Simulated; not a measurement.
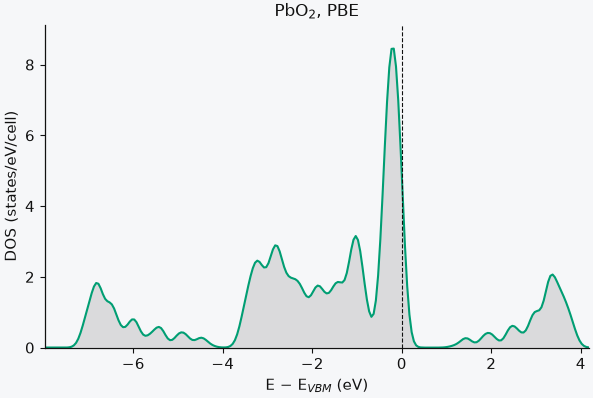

What does this figure show?

Density of states of PbO2 (slab), 3 atoms in the cell, 1T monolayer type, uniaxial (y) strain +4.0%. Level of theory: DFT, PBE, plane waves, PAW, no spin polarisation, 12×12×1 k mesh, 420 eV cutoff, Fermi-Dirac smearing of 0.02 eV. Energies are counted from the top of the valence band. The curve is built from the levels of the k mesh with Gaussians 0.3 eV wide, which also blur the band edges.

There is a gap; over the k points computed it is 1.19 eV (indirect; the smallest direct gap is 1.57 eV). The upper group of valence states starts about 7.1 eV under the valence-band top, with a gap beneath it; it holds about 12 electrons a cell. Within the window shown, the tallest peak of the filled states lies 0.2 eV under the valence-band top, at about 8.5 states per eV and cell.

The atoms aren't at rest in this cell (largest force 0.4 eV/Å), so the relaxed material can differ. Spin-orbit coupling is left out, which matters for Pb.

Cost: the PBE single point behind this (3 atoms in its input) took 5.6 s on 4 threads of Arm Neoverse V1. Launch command: `dft run input.yaml --threads 4 --pin off --max-ram 5529MiB --backend cpu --events-out ev --progress --plain --runs-dir out`. The host was shared, so the time is rough. The program was a development build.
